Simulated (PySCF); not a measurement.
**NMR shielding calculation, with input and output: C₅H₁₀O**

- system: C₅H₁₀O (2-methyl-3-buten-1-ol)
- method: GIAO KT3/pcSseg-1 NMR shielding, non-relativistic, gas phase (PySCF 2.14.0)

The geometry comes from this level: GFN2-xTB, MD frame at 1725 fs, 600 K. Figures and captions count atoms from 1; the log counts them from 0 in places.

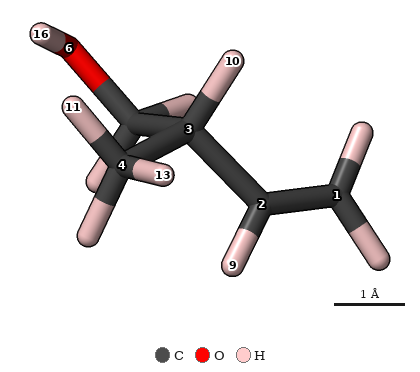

The structure (stick view, seen at a tilt; atoms are numbered from 1 in the order of the input).

## Input
```
{"job": {"kind": "nmr", "xc": "KT3", "basis": "pcSseg-1", "pop": false}, "charge": 0, "multiplicity": 1}
C     -6.584501     1.947754     1.786284
C     -5.814216     1.586683     0.784056
C     -4.276524     1.576549     0.771549
C     -3.789683     1.265602    -0.628328
C     -3.934056     0.323092     1.680040
O     -2.536968     0.140933     2.064116
H     -6.269224     2.388259     2.685417
H     -7.660262     1.857685     1.559006
H     -6.072580     1.093182    -0.113681
H     -3.945781     2.658368     1.204160
H     -2.682284     1.334745    -0.599424
H     -4.233518     0.298958    -1.081527
H     -4.147146     2.057017    -1.187094
H     -4.210707    -0.609332     1.319654
H     -4.399251     0.544903     2.645381
H     -1.974097     0.447168     1.360229
```

The first line tells a small driver script what to run in PySCF; the rest is the geometry in Å.

Hardware: 1 CPU thread, shared host.

Command:
```bash
OMP_NUM_THREADS=1 python <driver script> task.json out
```

## Output
```
coarse grid: 12720 points
cycle   1  E = -275.6666818839  dE =  4.222e-01  |g| = 8.427e-01  |ddm| = 3.394e+00
cycle   2  E = -275.3967146571  dE =  2.700e-01  |g| = 1.412e+00  |ddm| = 2.238e+00
cycle   3  E = -275.8125248975  dE = -4.158e-01  |g| = 1.788e-01  |ddm| = 1.682e+00
cycle   4  E = -275.8193232584  dE = -6.798e-03  |g| = 5.914e-02  |ddm| = 2.162e-01
cycle   5  E = -275.8201051379  dE = -7.819e-04  |g| = 1.968e-02  |ddm| = 6.695e-02
cycle   6  E = -275.8201796757  dE = -7.454e-05  |g| = 1.034e-02  |ddm| = 2.523e-02
cycle   7  E = -275.8202085864  dE = -2.891e-05  |g| = 2.010e-03  |ddm| = 9.229e-03
cycle   8  E = -275.8202094733  dE = -8.869e-07  |g| = 7.405e-04  |ddm| = 2.211e-03
final grid: 120968 points
cycle   9  E = -275.8550488956  dE = -1.756e-04  |g| = 1.588e-02  |ddm| = 5.376e-02
cycle  10  E = -275.8549444490  dE =  1.044e-04  |g| = 2.873e-02  |ddm| = 3.251e-02
cycle  11  E = -275.8550923541  dE = -1.479e-04  |g| = 1.683e-03  |ddm| = 2.195e-02
cycle  12  E = -275.8550929583  dE = -6.042e-07  |g| = 5.924e-04  |ddm| = 1.979e-03
cycle  13  E = -275.8550930429  dE = -8.460e-08  |g| = 1.997e-04  |ddm| = 7.480e-04
cycle  14  E = -275.8550930524  dE = -9.485e-09  |g| = 8.206e-05  |ddm| = 2.279e-04
cycle  15  E = -275.8550930541  dE = -1.732e-09  |g| = 2.171e-05  |ddm| = 8.130e-05
cycle  16  E = -275.8550930542  dE = -1.214e-10  |g| = 4.083e-06  |ddm| = 2.193e-05
```

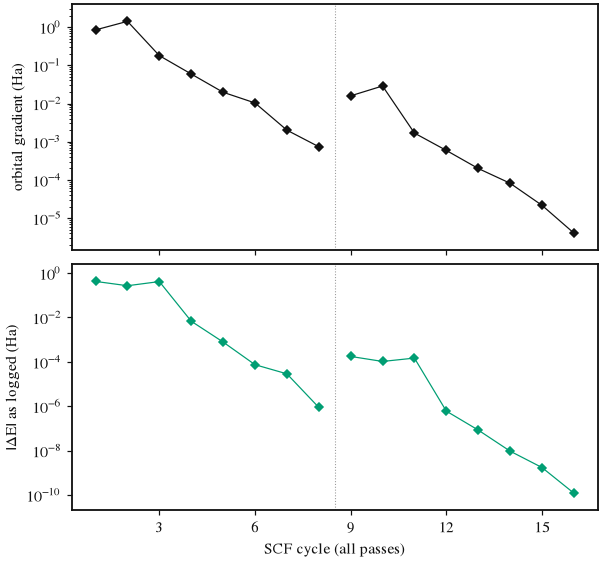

Convergence of the self-consistent field: orbital gradient and size of the energy change against the SCF cycle. The dotted line marks the change from a coarse to the final integration grid. The first 8 cycles use a coarse grid, the final grid takes over at cycle 9, and the field converges after 16 cycles in all.

```
converged SCF energy = -275.8550930542

GIAO shielding tensors (ppm)
atom      isotropic    diamagn.    paramagn.     s11        s22        s33       span
  0 C       77.585     244.290    -166.704    -24.340     91.050    166.046    190.386
  1 C       39.601     265.245    -225.644    -66.186     53.268    131.721    197.906
  2 C      126.703     245.661    -118.958    107.717    128.855    143.538     35.821
  3 C      162.118     244.772     -82.654    135.522    170.022    180.808     45.287
  4 C      104.807     240.846    -136.039     71.964    101.044    141.414     69.450
  5 O      288.369     400.992    -112.623    240.678    296.729    327.700     87.022
  6 H       26.510      30.504      -3.994     22.851     26.288     30.390      7.539
  7 H       26.181      17.718       8.463     23.134     24.299     31.110      7.976
  8 H       26.094      28.429      -2.334     21.438     25.411     31.434      9.996
  9 H       26.960      31.607      -4.648     23.711     26.536     30.632      6.920
 10 H       29.611      35.357      -5.746     25.367     28.553     34.912      9.545
 11 H       29.516      30.577      -1.061     26.858     27.058     34.632      7.774
 12 H       31.194      31.471      -0.277     27.097     29.747     36.738      9.641
 13 H       28.481      33.163      -4.683     23.903     28.915     32.624      8.720
 14 H       27.657      33.089      -5.432     22.800     29.372     30.799      7.999
 15 H       31.998      41.425      -9.427     23.270     31.692     41.031     17.761
```

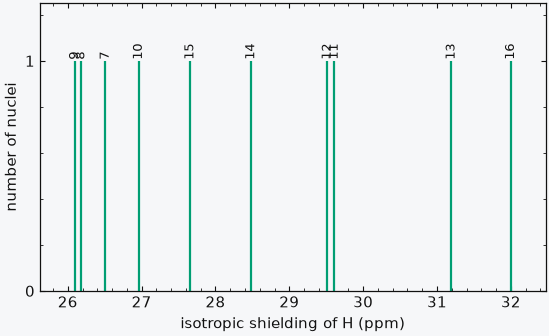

Isotropic shieldings of the hydrogen nuclei in this fixed geometry, labelled by atom number; shielding grows to the right, so chemical shift grows to the left. The least shielded is H9 (26.1 ppm), the most shielded H16 (32.0 ppm).

## Summary

- outcome: converged
- total energy: −275.855093 hartree
- HOMO: −5.96 eV
- LUMO: −0.95 eV
- dipole moment: 1.84 D
- isotropic shielding, C: 39.6 to 162.1 ppm
- isotropic shielding, O: 288.4 ppm
- isotropic shielding, H: 26.1 to 32.0 ppm
- wall time: 24 s
- peak memory: 0.6 GiB

Hardware: one thread of Arm Neoverse V1. The machine was shared with other jobs.
